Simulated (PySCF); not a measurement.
# C₆H₉S₂+: a tour of settings

Which settings matter for C₆H₉S₂+ (`CC(C)[c+]1sccs1`)?

Programs: PySCF 2.14.0, with density-fitted response routines of our own. Each step states its level of theory. These are calculated values for one molecule in the gas phase, unless marked as measured. Atoms are numbered from 0 throughout.

### Step 1. The molecule as given

17 atoms, charge 1, multiplicity 1; geometry from: GFN2-xTB.

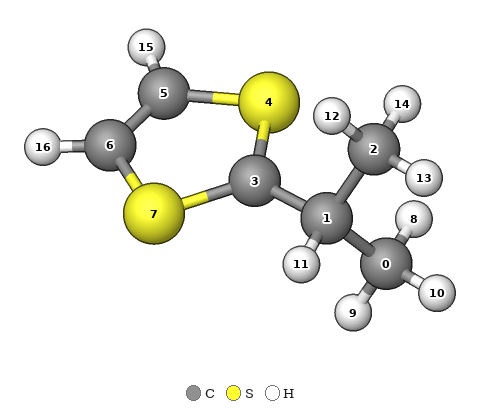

As it starts; carbon grey, sulfur yellow, hydrogen white, atoms numbered.

### Step 2. Shielding tensors: PBE0/pcSseg-1

What the job is given:

```
{"job": {"kind": "nmr", "xc": "PBE0", "basis": "pcSseg-1"}, "charge": 1, "multiplicity": 1}
C     -1.606573    -0.934523    -0.909352
C     -1.057972     0.327542    -0.229841
C     -1.639528     0.478435     1.180527
C      0.428485     0.256103    -0.163318
S      1.228250    -0.928027     0.751380
C      2.813933    -0.398845     0.349373
C      2.904245     0.663668    -0.467984
S      1.417278     1.347324    -0.999052
H     -1.372668    -1.820470    -0.323966
H     -1.197002    -1.051072    -1.909486
H     -2.686244    -0.853093    -0.991942
H     -1.333522     1.201453    -0.828498
H     -1.240604     1.359576     1.676516
H     -2.717840     0.585875     1.112417
H     -1.419764    -0.398699     1.784351
H      3.649950    -0.933368     0.765411
H      3.822579     1.110149    -0.806447
```

Method: GIAO PBE0/pcSseg-1 NMR shielding, non-relativistic, gas phase.

Started as:

```bash
$ OMP_NUM_THREADS=1 python probes_run.py task.json out
```

The driver reads the jobs from task.json and runs them one after another.

The program printed:

```text
coarse grid: 15344 points
cycle   1  E = -1029.4462563933  dE =  1.553e+00  |g| = 4.215e-01  |ddm| = 4.020e+00
cycle   2  E = -1029.4136327917  dE =  3.262e-02  |g| = 5.593e-01  |ddm| = 1.048e+00
cycle   3  E = -1029.4889721623  dE = -7.534e-02  |g| = 1.351e-01  |ddm| = 5.877e-01
cycle   4  E = -1029.4934211554  dE = -4.449e-03  |g| = 4.630e-02  |ddm| = 1.714e-01
cycle   5  E = -1029.4939814820  dE = -5.603e-04  |g| = 1.004e-02  |ddm| = 5.056e-02
cycle   6  E = -1029.4940040896  dE = -2.261e-05  |g| = 2.453e-03  |ddm| = 1.193e-02
cycle   7  E = -1029.4940054432  dE = -1.354e-06  |g| = 8.690e-04  |ddm| = 3.483e-03
final grid: 139088 points
cycle   8  E = -1029.5477328313  dE = -2.754e-05  |g| = 1.183e-02  |ddm| = 3.299e-02
cycle   9  E = -1029.5476920772  dE =  4.075e-05  |g| = 1.726e-02  |ddm| = 2.743e-02
cycle  10  E = -1029.5477666956  dE = -7.462e-05  |g| = 2.592e-03  |ddm| = 1.799e-02
cycle  11  E = -1029.5477684231  dE = -1.727e-06  |g| = 4.331e-04  |ddm| = 2.673e-03
cycle  12  E = -1029.5477684701  dE = -4.702e-08  |g| = 1.607e-04  |ddm| = 6.038e-04
cycle  13  E = -1029.5477684767  dE = -6.609e-09  |g| = 3.805e-05  |ddm| = 1.880e-04
cycle  14  E = -1029.5477684770  dE = -2.883e-10  |g| = 1.844e-05  |ddm| = 5.682e-05
converged SCF energy = -1029.5477684770

GIAO shielding tensors (ppm)
atom      isotropic    diamagn.    paramagn.     s11        s22        s33       span
  0 C      151.953     247.620     -95.668    126.010    147.619    182.229     56.219
  1 C      142.651     244.533    -101.882    112.497    154.332    161.123     48.626
  2 C      153.369     247.845     -94.476    127.254    150.689    182.165     54.911
  3 C      -57.343     271.619    -328.962   -142.331   -135.064    105.366    247.697
  4 S      101.185    1057.541    -956.356   -174.812    112.705    365.662    540.474
  5 C       37.020     262.798    -225.777    -51.342     29.730    132.673    184.015
  6 C       40.884     263.124    -222.240    -40.135     30.646    132.141    172.275
  7 S      100.190    1057.088    -956.898   -114.453    103.835    311.187    425.641
  8 H       30.177      30.034       0.143     26.084     29.727     34.720      8.636
  9 H       29.743      29.452       0.291     25.502     27.962     35.766     10.264
 10 H       29.372      28.434       0.938     25.259     25.908     36.950     11.691
 11 H       27.694      31.534      -3.840     22.890     27.902     32.291      9.401
 12 H       29.738      29.501       0.237     25.660     27.735     35.818     10.158
 13 H       29.408      28.416       0.992     25.084     26.128     37.011     11.927
 14 H       30.092      30.092       0.001     25.929     29.691     34.658      8.729
 15 H       22.857      28.364      -5.507     19.142     23.865     25.563      6.421
 16 H       23.169      27.945      -4.776     19.341     23.852     26.312      6.971
```

Wall time 34 s (1 thread of Intel Xeon Platinum 8488C, shared host); peak memory 0.86 GiB.

The references, computed at this level on geometries of the same kind, shield at (ppm): 1H TMS 31.72, 13C TMS 186.9, 33S CS2 504. Their shielding less the atom's gives the shift. The references are single molecules in the gas phase. Atoms listed in one row are averaged.

```csv
atoms,environment,σ (ppm),δ (ppm)
C3,substituted aromatic carbon next to the ring sulfur,-57.3,244.3
"C5, C6",aromatic CH next to the ring sulfur,39.0,148.0
C1,sp3 CH on an aromatic ring,142.7,44.3
"C0, C2",methyl carbon,152.7,34.3
"H15, H16",hydrogen on an aromatic CH next to the ring sulfur,23.01,8.70
H11,hydrogen on an sp3 CH on an aromatic ring,27.69,4.02
"H8, H9, H10, H12, H13, H14",hydrogen on a methyl carbon,29.76,1.96
"S4, S7",aromatic ring sulfur,101,403
```

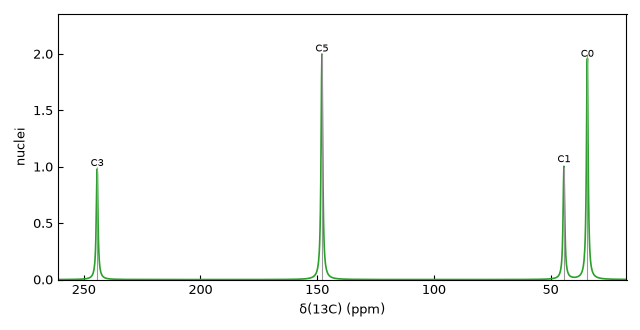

13C lines at the computed shifts, without couplings. Lines are broadened to a width of 0.84 ppm (Lorentzian).

Charges from the same density, by scheme (e):

```csv
atoms,Mulliken,IAO,Hirshfeld,ESP fit
"C0, C2",-0.19,-0.42,-0.10,-0.52
C1,-0.32,-0.11,-0.02,0.27
C3,-0.47,-0.21,0.05,-0.15
"S4, S7",0.54,0.55,0.31,0.34
"C5, C6",-0.18,-0.27,-0.03,-0.20
```

IAO charges:

C0 -0.42; C1 -0.11; C2 -0.42; C3 -0.21; S4 0.54; C5 -0.27; C6 -0.28; S7 0.56; H8 0.15; H9 0.16; H10 0.18; H11 0.17; H12 0.16; H13 0.18; H14 0.15; H15 0.23; H16 0.23

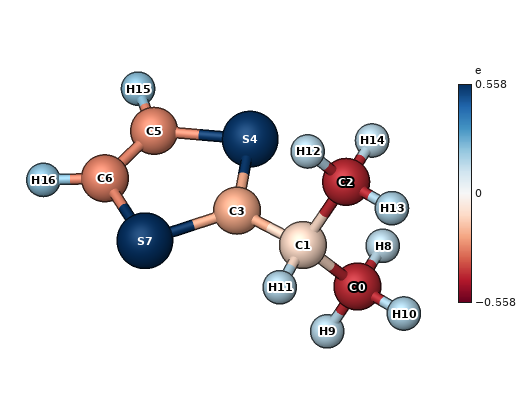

IAO charges, as colours on the atoms.

Mayer bond orders: C0–C1 1.00, C1–C2 1.00, C1–C3 0.95, C3–S4 1.31, S4–C5 1.15, C5–C6 1.65, C6–S7 1.14, S7–C3 1.34.

Ring of atoms C3, S4, C5, C6, S7: NICS(0) -12.1, NICS(1) -11.4, NICS(1)zz -24.5 ppm (means of both faces).

### Step 3. TDDFT and polarisability: PBE0/def2-SVPD

Settings changed since step 2:

```diff
@@ -1,2 +1,2 @@
-{"job": {"kind": "nmr", "xc": "PBE0", "basis": "pcSseg-1"}, "charge": 1, "multiplicity": 1}
+{"job": {"kind": "uv", "xc": "PBE0", "basis": "def2-SVPD", "nstates": 6, "ntriplets": 2}, "charge": 1, "multiplicity": 1}
 C     -1.606573    -0.934523    -0.909352
```

Level: TDDFT PBE0/def2-SVPD, vertical, gas phase, core orbitals frozen in the response.

The program printed:

```text
coarse grid: 15344 points
cycle   1  E = -1029.0687882759  dE =  1.482e+00  |g| = 4.018e-01  |ddm| = 6.764e+00
cycle   2  E = -1029.0368354218  dE =  3.195e-02  |g| = 5.432e-01  |ddm| = 2.164e+00
cycle   3  E = -1029.1100745147  dE = -7.324e-02  |g| = 1.338e-01  |ddm| = 1.267e+00
cycle   4  E = -1029.1145820535  dE = -4.508e-03  |g| = 4.618e-02  |ddm| = 3.028e-01
cycle   5  E = -1029.1151568276  dE = -5.748e-04  |g| = 9.758e-03  |ddm| = 9.628e-02
cycle   6  E = -1029.1151794563  dE = -2.263e-05  |g| = 2.594e-03  |ddm| = 2.352e-02
cycle   7  E = -1029.1151810853  dE = -1.629e-06  |g| = 8.599e-04  |ddm| = 6.891e-03
final grid: 139088 points
cycle   8  E = -1029.2225057376  dE = -2.934e-05  |g| = 1.179e-02  |ddm| = 1.419e-01
cycle   9  E = -1029.2224630166  dE =  4.272e-05  |g| = 1.718e-02  |ddm| = 5.011e-02
cycle  10  E = -1029.2225410636  dE = -7.805e-05  |g| = 2.635e-03  |ddm| = 3.379e-02
cycle  11  E = -1029.2225428818  dE = -1.818e-06  |g| = 4.672e-04  |ddm| = 5.596e-03
cycle  12  E = -1029.2225429389  dE = -5.711e-08  |g| = 1.652e-04  |ddm| = 1.309e-03
cycle  13  E = -1029.2225429462  dE = -7.222e-09  |g| = 4.010e-05  |ddm| = 4.366e-04
cycle  14  E = -1029.2225429465  dE = -3.392e-10  |g| = 1.934e-05  |ddm| = 1.276e-04
converged SCF energy = -1029.2225429465

Static polarisability (au): isotropic 97.643, principal 72.586 98.182 122.161

Singlet excitations
state   eV       nm        f      main configurations
  1   4.6833    264.7   0.12233   H->L 0.97
  2   5.4602    227.1   0.00309   H-2->L 0.97
  3   5.6509    219.4   0.04884   H-1->L 0.81, H->L+1 0.14
  4   5.7111    217.1   0.00091   H-3->L 0.98
  5   5.9360    208.9   0.00926   H-4->L 0.97
  6   6.0310    205.6   0.00037   H->L+2 0.98

Triplet excitations (Tamm-Dancoff, eV): 3.2957 4.2359
```

Run time: 73 s. Hardware: 1 thread of Intel Xeon Platinum 8488C, shared host; peak memory 0.97 GiB.

The orbitals next to the gap, with their largest atomic shares:

```csv
orbital,eV,atoms
HOMO−3,-14.10,"C2 25 %, C0 24 %, H12 14 %"
HOMO−2,-14.02,"C1 23 %, C2 16 %, C0 16 %"
HOMO−1,-13.71,"S7 35 %, S4 34 %, C5 10 %"
HOMO,-12.73,"C6 23 %, C5 22 %, C3 16 %"
LUMO,-7.24,"C3 36 %, S7 24 %, S4 23 %"
LUMO+1,-5.41,"C5 33 %, C6 33 %, S7 11 %"
LUMO+2,-5.19,"S7 34 %, S4 28 %, C3 13 %"
```

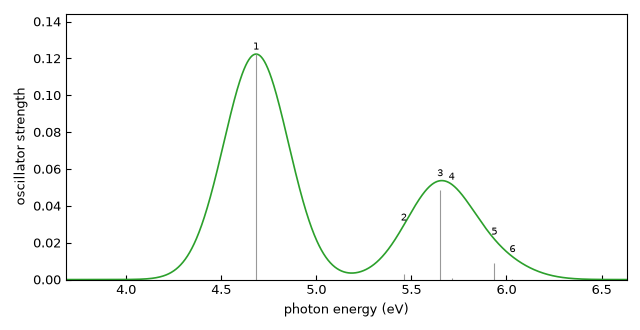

Absorption spectrum from the 6 singlet states computed; above the last one it falls off for lack of states. Lines are broadened to a width of 0.40 eV (Gaussian).

Ground-state properties from the same run:

```csv
property,computed
polarisability (Å³),14.47
HOMO–LUMO gap (eV),5.49
−ε(HOMO) (eV),12.73
```

### Step 4. Spin-spin couplings: PBE0/pcseg-1

Settings changed since step 3:

```diff
@@ -1,2 +1,2 @@
-{"job": {"kind": "uv", "xc": "PBE0", "basis": "def2-SVPD", "nstates": 6, "ntriplets": 2}, "charge": 1, "multiplicity": 1}
+{"job": {"kind": "j", "xc": "PBE0", "basis": "pcseg-1", "grid": 1}, "charge": 1, "multiplicity": 1}
 C     -1.606573    -0.934523    -0.909352
```

Method: PBE0/pcseg-1 indirect spin-spin coupling, non-relativistic, gas phase.

The program printed:

```text
final grid: 65960 points
cycle   1  E = -1029.4844897105  dE =  1.562e+00  |g| = 3.940e-01  |ddm| = 4.445e+00
cycle   2  E = -1029.4522066736  dE =  3.228e-02  |g| = 5.418e-01  |ddm| = 1.127e+00
cycle   3  E = -1029.5250731630  dE = -7.287e-02  |g| = 1.299e-01  |ddm| = 6.384e-01
cycle   4  E = -1029.5293824948  dE = -4.309e-03  |g| = 4.339e-02  |ddm| = 1.944e-01
cycle   5  E = -1029.5298843038  dE = -5.018e-04  |g| = 9.509e-03  |ddm| = 5.250e-02
cycle   6  E = -1029.5299061838  dE = -2.188e-05  |g| = 2.439e-03  |ddm| = 1.357e-02
cycle   7  E = -1029.5299076507  dE = -1.467e-06  |g| = 8.372e-04  |ddm| = 3.979e-03
cycle   8  E = -1029.5299078520  dE = -2.014e-07  |g| = 2.790e-04  |ddm| = 1.561e-03
cycle   9  E = -1029.5299078730  dE = -2.100e-08  |g| = 1.061e-04  |ddm| = 4.454e-04
cycle  10  E = -1029.5299078760  dE = -2.914e-09  |g| = 2.541e-05  |ddm| = 1.244e-04
cycle  11  E = -1029.5299078761  dE = -1.723e-10  |g| = 8.298e-06  |ddm| = 3.814e-05
converged SCF energy = -1029.5299078761

Indirect spin-spin couplings (Hz)
  i      j    bonds     total        FC       PSO       DSO        SD
  0 C    1 C    1     42.316    42.269    -0.195     0.243         -
  0 C    2 C    2     -0.850    -0.774    -0.093     0.017         -
  0 C    3 C    2     -3.436    -3.208    -0.316     0.088         -
  0 C    4 S    3      1.053     1.230    -0.184     0.006         -
  0 C    6 C    4      0.382     0.380     0.054    -0.052         -
  0 C    7 S    3      0.867     0.808     0.066    -0.007         -
  0 C    8 H    1    137.332   135.923     0.627     0.782         -
  0 C    9 H    1    137.430   136.071     0.632     0.726         -
  0 C   10 H    1    142.485   141.224     0.567     0.694         -
  0 C   11 H    2     -3.897    -4.023     0.179    -0.054         -
  0 C   12 H    3      8.085     8.216     0.281    -0.412         -
  0 C   13 H    3      1.805     1.745     0.026     0.034         -
  0 C   14 H    3      2.951     2.869     0.004     0.078         -
  0 C   15 H    5     -0.262    -0.130     0.121    -0.253         -
  1 C    2 C    1     42.861    42.823    -0.206     0.243         -
  1 C    3 C    1     51.510    53.831    -2.679     0.359         -
  1 C    4 S    2      1.980     2.655    -0.682     0.007         -
  1 C    5 C    3      1.179     1.396    -0.147    -0.071         -
  1 C    6 C    3      1.690     1.906    -0.147    -0.069         -
  1 C    7 S    2      2.893     3.413    -0.528     0.008         -
  1 C    8 H    2     -3.157    -3.267     0.095     0.015         -
  1 C    9 H    2     -2.402    -2.522     0.131    -0.012         -
  1 C   10 H    2     -1.458    -1.620     0.163    -0.001         -
  1 C   11 H    1    152.465   150.954     0.316     1.195         -
  1 C   12 H    2     -2.436    -2.556     0.130    -0.011         -
  1 C   13 H    2     -1.477    -1.637     0.163    -0.003         -
  1 C   14 H    2     -3.157    -3.264     0.092     0.016         -
  1 C   16 H    4      0.178     0.376     0.155    -0.353         -
  2 C    3 C    2     -3.045    -2.836    -0.295     0.086         -
  2 C    4 S    3      1.369     1.549    -0.188     0.008         -
  2 C    6 C    4      0.391     0.395     0.050    -0.054         -
  2 C    7 S    3      0.936     0.872     0.073    -0.009         -
  2 C    8 H    3      2.818     2.738     0.008     0.071         -
  2 C    9 H    3      8.141     8.271     0.281    -0.412         -
  2 C   10 H    3      1.906     1.843     0.022     0.041         -
  2 C   11 H    2     -3.633    -3.755     0.179    -0.058         -
  2 C   12 H    1    137.408   136.038     0.641     0.730         -
  2 C   13 H    1    142.542   141.270     0.576     0.696         -
  2 C   14 H    1    136.924   135.484     0.650     0.790         -
  2 C   15 H    5     -0.200    -0.065     0.120    -0.255         -
  3 C    4 S    1    -19.593    -8.796   -10.864     0.068         -
  3 C    5 C    2      1.800     2.312    -0.567     0.055         -
  3 C    6 C    2      1.540     2.116    -0.630     0.053         -
  3 C    7 S    1    -20.082    -9.118   -11.030     0.066         -
  3 C    8 H    3      2.946     2.874    -0.184     0.256         -
  3 C    9 H    3      2.067     1.791    -0.042     0.318         -
  3 C   10 H    3     11.160    11.128     0.297    -0.265         -
  3 C   11 H    2     -1.172    -0.953    -0.470     0.250         -
  3 C   12 H    3      2.177     1.900    -0.042     0.320         -
  3 C   13 H    3     11.599    11.575     0.289    -0.266         -
  3 C   14 H    3      2.871     2.846    -0.215     0.240         -
  3 C   15 H    3      5.989     6.386     0.061    -0.457         -
  3 C   16 H    3      5.588     5.995     0.052    -0.459         -
  4 S    5 C    1    -13.518    -6.896    -6.674     0.051         -
  4 S    6 C    2     -1.690    -1.381    -0.307    -0.001         -
  4 S   10 H    4      0.284     0.369    -0.013    -0.073         -
  4 S   11 H    3      2.656     2.872    -0.109    -0.108         -
  4 S   13 H    4      0.376     0.463    -0.013    -0.073         -
  4 S   15 H    2      8.657     9.836    -1.115    -0.064         -
  4 S   16 H    3      1.677     1.881    -0.066    -0.138         -
  5 C    6 C    1     85.309    93.175    -8.137     0.270         -
  5 C    7 S    2     -1.638    -1.349    -0.288    -0.002         -
  5 C    8 H    5     -0.159     0.013     0.016    -0.188         -
  5 C   10 H    5     -0.314    -0.155     0.140    -0.299         -
  5 C   11 H    4     -0.422    -0.145     0.054    -0.331         -
  5 C   13 H    5     -0.380    -0.216     0.138    -0.302         -
  5 C   15 H    1    192.266   191.846    -0.563     0.982         -
  5 C   16 H    2      3.683     4.890    -0.850    -0.356         -
  6 C    7 S    1    -13.545    -6.937    -6.658     0.050         -
  6 C   10 H    5      0.400     0.531     0.152    -0.283         -
  6 C   11 H    4     -0.423    -0.140     0.041    -0.325         -
  6 C   13 H    5      0.420     0.551     0.152    -0.284         -
  6 C   15 H    2      3.539     4.738    -0.844    -0.355         -
  6 C   16 H    1    191.912   191.483    -0.551     0.979         -
  7 S    8 H    4     -0.163    -0.083    -0.016    -0.063         -
  7 S   10 H    4      0.345     0.376     0.038    -0.069         -
  7 S   11 H    3      2.184     2.374    -0.262     0.071         -
  7 S   13 H    4      0.391     0.422     0.039    -0.070         -
  7 S   14 H    4     -0.177    -0.086    -0.023    -0.068         -
  7 S   15 H    3      1.628     1.821    -0.054    -0.139         -
  7 S   16 H    2      8.304     9.478    -1.105    -0.068         -
  8 H    9 H    2    -11.782   -11.451     1.941    -2.272         -
  8 H   10 H    2    -13.325   -12.930     1.923    -2.319         -
  8 H   11 H    3      9.431    10.153     1.802    -2.523         -
  8 H   12 H    4     -0.677    -0.287     1.044    -1.434         -
  8 H   13 H    4     -0.366    -0.300     0.360    -0.426         -
  8 H   14 H    4      0.375    -0.306    -0.970     1.651         -
  8 H   15 H    6     -0.428     0.032     0.313    -0.773         -
  8 H   16 H    6     -0.518    -0.010     0.528    -1.036         -
  9 H   10 H    2    -13.662   -13.208     1.978    -2.432         -
  9 H   11 H    3      2.115     1.951     0.243    -0.079         -
  9 H   12 H    4      2.687     3.158     1.258    -1.729         -
  9 H   13 H    4     -0.492    -0.088     1.039    -1.442         -
  9 H   14 H    4     -0.662    -0.271     1.045    -1.436         -
  9 H   15 H    6     -0.402     0.008     0.412    -0.823         -
  9 H   16 H    6     -0.388    -0.005     0.357    -0.740         -
 10 H   11 H    3      2.756     2.609     0.199    -0.052         -
 10 H   12 H    4     -0.453    -0.047     1.047    -1.453         -
 10 H   13 H    4      0.224    -0.256    -0.854     1.335         -
 10 H   14 H    4     -0.357    -0.310     0.324    -0.370         -
 10 H   15 H    6     -0.476     0.006     0.635    -1.117         -
 10 H   16 H    6     -0.397     0.065     0.626    -1.089         -
 11 H   12 H    3      1.960     1.815     0.264    -0.119         -
 11 H   13 H    3      2.744     2.591     0.186    -0.033         -
 11 H   14 H    3      9.538    10.258     1.801    -2.521         -
 11 H   15 H    5      0.518     1.224     0.763    -1.469         -
 11 H   16 H    5     -0.458     0.222     0.581    -1.261         -
 12 H   13 H    2    -13.655   -13.204     1.981    -2.431         -
 12 H   14 H    2    -11.727   -11.413     1.939    -2.253         -
 12 H   15 H    6     -0.404     0.008     0.397    -0.808         -
 12 H   16 H    6     -0.399    -0.008     0.374    -0.765         -
 13 H   14 H    2    -13.426   -13.044     1.923    -2.306         -
 13 H   15 H    6     -0.476     0.009     0.635    -1.120         -
 13 H   16 H    6     -0.311     0.152     0.627    -1.090         -
 14 H   15 H    6     -0.453     0.027     0.320    -0.801         -
 14 H   16 H    6     -0.530    -0.005     0.543    -1.068         -
 15 H   16 H    3      4.974     5.162     0.496    -0.684         -
```

Run time: 35 s. Hardware: 1 thread of Intel Xeon Platinum 8488C, shared host; peak memory 0.84 GiB.

This basis has no tight s functions, so the Fermi-contact terms are rough.

Couplings of 1 Hz or more, nine at most for each number of bonds, with means over like pairs (isotopes 13C, 1H, 33S):

```csv
pair,bonds,J (Hz),Fermi contact (Hz),dihedral (°)
C5–H15,1,192.1,191.7,–
C1–H11,1,152.5,151.0,–
C0–H8,1,139.0,137.7,–
C5–C6,1,85.3,93.2,–
C1–C3,1,51.5,53.8,–
C0–C1,1,42.6,42.5,–
C3–S4,1,-19.8,-9.0,–
S4–C5,1,-13.5,-6.9,–
H8–H9,2,-12.9,-12.5,–
S4–H15,2,8.5,9.7,–
C0–H11,2,-3.8,-3.9,–
C5–H16,2,3.6,4.8,–
C0–C3,2,-3.2,-3.0,–
C1–S4,2,2.4,3.0,–
C1–H8,2,-2.3,-2.5,–
C3–C5,2,1.7,2.2,–
S4–C6,2,-1.7,-1.4,–
C3–H15,3,5.8,6.2,180
C3–H8,3,5.5,5.4,–
H15–H16,3,5.0,5.2,0
H8–H11,3,4.8,4.9,–
C0–H12,3,4.3,4.3,–
S4–H11,3,2.4,2.6,–
S4–H16,3,1.7,1.9,180
C1–C5,3,1.4,1.7,180
C0–S4,3,1.1,1.1,–
```

The spin-dipole term was not solved, so all couplings lack that part.

The response was solved for the nuclei of C, H alone, so couplings that need other nuclei can be missing.

Quadrupole couplings from the field gradients of the same density:

```csv
atom,isotope,eQq/h (MHz),η
S4,33S,-28.0,0.34
S7,33S,-27.8,0.30
```

Joined with the shifts from before (PBE0/pcSseg-1, unscaled), the couplings predict the line list below for 300 MHz.

1H NMR δ 8.70 (s, 2H), 4.02 (sept, J = 4.8 Hz, 1H), 1.96 (d, J = 4.8 Hz, 6H).

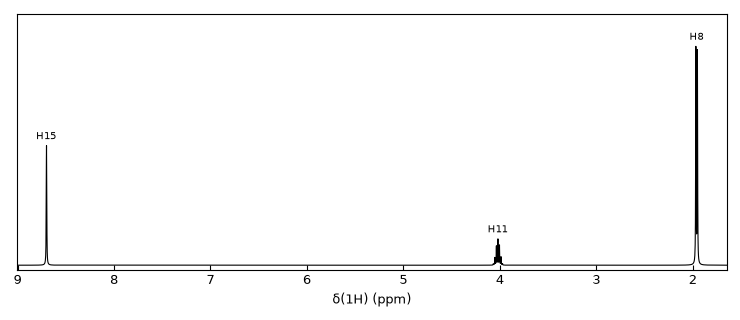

Simulated proton spectrum at 300 MHz, by exact diagonalisation of each spin system; lines 1.2 Hz wide, exchangeable protons uncoupled.

[end of part 1 of 2]
